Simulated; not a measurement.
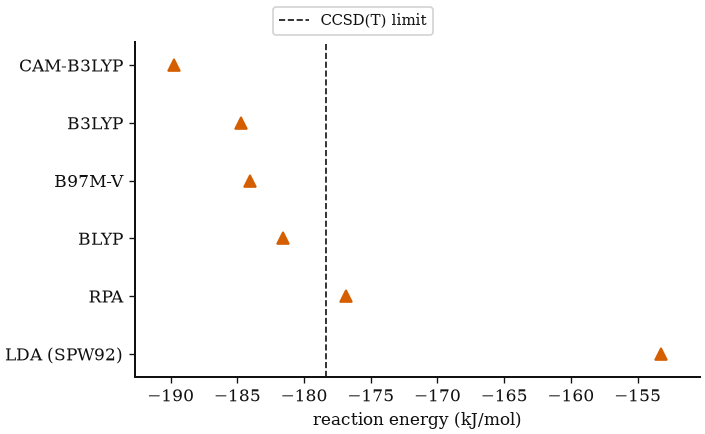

Electronic reaction energy of CH₅AlBNO (N[BH][Al]1[CH2][O]1) + HF (F) → CH₂AlFO ([F][Al]1[CH2][O]1) + BNH₄ (BN) (SMILES in brackets) at several levels (functionals in def2-TZVPP unless a basis is named), isolated molecules at PBE0-D4 triple-zeta geometries, minima by their frequencies, no zero-point or thermal terms. The line is frozen-core CCSD(T) at the basis limit (MP2 extrapolated from triple and quadruple zeta, plus CCSD(T) less MP2 in a smaller set). RPA holds a correlation term that converges slowly with the basis, so part of the distance to the limit is basis error. No dispersion term is added to CAM-B3LYP, B3LYP and BLYP.

Which level comes closest to the line (CCSD(T) limit), and which misses most?

Closest RPA (−176.9 kJ/mol), against −178.4 kJ/mol; farthest LDA (SPW92) (−153.2 kJ/mol).

Give the values.

| level | kJ/mol | less CCSD(T) limit |
| --- | --- | --- |
| CAM-B3LYP | −189.8 | −11.4 |
| B3LYP | −184.7 | −6.3 |
| B97M-V | −184.1 | −5.7 |
| BLYP | −181.6 | −3.2 |
| RPA | −176.9 | 1.5 |
| LDA (SPW92) | −153.2 | 25.2 |
| CCSD(T) limit | −178.4 | 0.0 |

Note: one conformer of each flexible molecule.
